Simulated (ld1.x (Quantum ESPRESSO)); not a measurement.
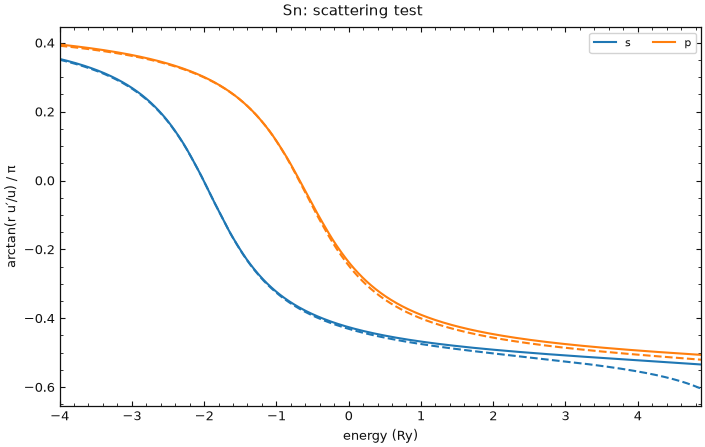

Unwrapped phase arctan(r u′/u) in units of π against energy, all-electron (solid) and pseudo (dashed); the pseudo phase is matched to the all-electron one at the reference energy. Here u = r R(r).

Input of ld1.x (Quantum ESPRESSO) 7.5:

```
 &input
   title='Sn', zed=50., rel=1, dft='PBE', iswitch=3,
   config='[Kr] 4d10 5s2 5p0',
   nld=2, rlderiv=2.00, eminld=-4.0, emaxld=5.0, deld=0.02
 /
 &inputp
   pseudotype=2, tm=.true., lloc=0,
   nlcc=.true., rcore=1.80,
   file_pseudopw='Sn.UPF', file_wfcaegen='ae.wfc', file_wfcncgen='nc.wfc', file_beta='beta', file_chi='chi'
 /
2
5P  2  1   0.00   0.00  1.70  1.70  0.0
5S  1  0   2.00   0.00  1.85  1.85  0.0
 &test
   configts(1)='5s2 5p0'
 /
```

Command:
```bash
ld1.x < Sn.in > Sn.out
```

Functional and relativity: PBE, scalar-relativistic.

Which channel departs first above its reference energy?

The s channel: its phase error passes 0.05 rad 4.7 Ry above its reference energy, while p stays within 0.05 rad to the top of the range.

Give the range of good agreement (0.05 rad in phase) for each channel.

s: up to about 2.8 Ry; p: over the whole range drawn.

The potential isn't sound: its ghost test gives ghost state below the valence levels: p at -317.4 eV.

Run time: the calculation behind this took 1.6 s on one thread (processor not recorded).
